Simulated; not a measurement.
# ScS: what the fields show

```
CELL_PARAMETERS angstrom
5.21832 0.00000 0.00000
0.00000 5.21832 0.00000
0.00000 0.00000 5.21832
ATOMIC_POSITIONS crystal
Sc 0.00000 0.00000 0.00000
Sc 0.50000 0.50000 0.00000
Sc 0.50000 0.00000 0.50000
Sc 0.00000 0.50000 0.50000
S 0.50000 0.00000 0.00000
S 0.00000 0.50000 0.00000
S 0.00000 0.00000 0.50000
S 0.50000 0.50000 0.50000
```

Space group Fm-3m; a generated structure, not necessarily the stable one; computed without spin polarisation.

These are results of DFT PBE, scalar-relativistic, plane waves, PAW, not measurements.

In a PAW calculation such maps are meaningful between the atoms, not at the nuclei.

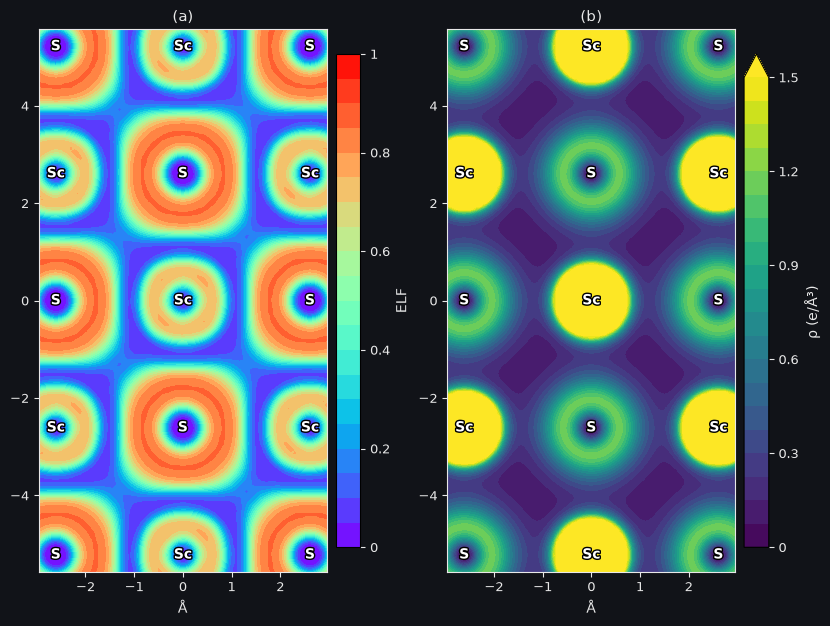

Figure 1. (a) ELF; (b) valence pseudo-density on the (001) plane of the conventional cell.

### What do the fields say about this system?

Atoms in the plane: Sc and S.
Sc–S (2.61 Å): ρ at the midpoint is about 0.29 e/Å³; the ELF peaks at about 0.85 in the valence shell of S, 0.8 Å from its nucleus, and is about 0.30 at the midpoint.
Between the atoms the lowest density in this plane is 0.11 e/Å³.
The features right at Sc lie inside the PAW spheres, where the map follows smoothed inner orbitals and isn't to be read closely.

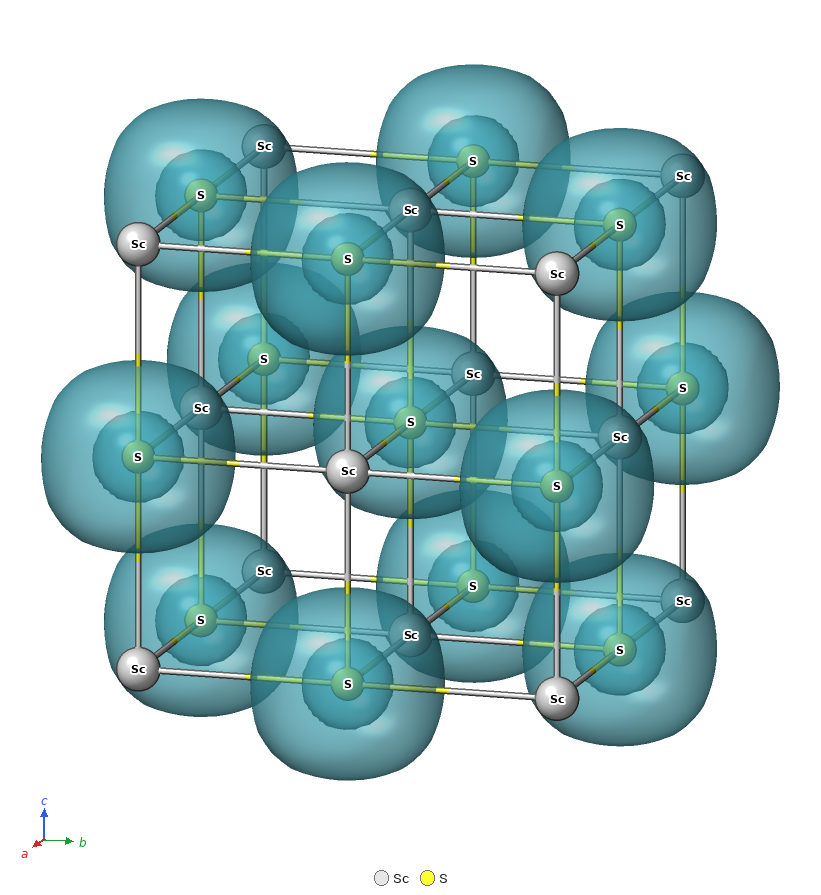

Figure 2. Isosurface of the ELF at 0.7 (cyan), seen slightly off an axis. Only the valence region is drawn (cores and ρ < 0.01 e/Å³ removed). Sticks mark near contacts.

### Identify the bonds, lone pairs and shells in this picture.

The surface consists of four regions wrapped around S (the valence shell of each), counted in one cell of 8 atoms. Any copies at cell faces, edges or corners count once.

### What Bader charges does the calculation give?

Electrons move from Sc towards S. Bader charges: Sc +1.56 and S −1.56 e.

### Does the calculation give a band gap?

It is gapless in this calculation (a metal or semimetal).

Run time: the PBE single point behind this (2 atoms in its input) took 12 s of wall time on one thread of Intel Xeon 6975P-C (Granite Rapids), with a peak memory of 0.4 GiB. Command: `dft run input.yaml --threads 1 --pin off --max-ram 2560MiB --backend cpu --events-out ev --progress --plain --runs-dir out`. The host was shared with other jobs. The program was a development build.
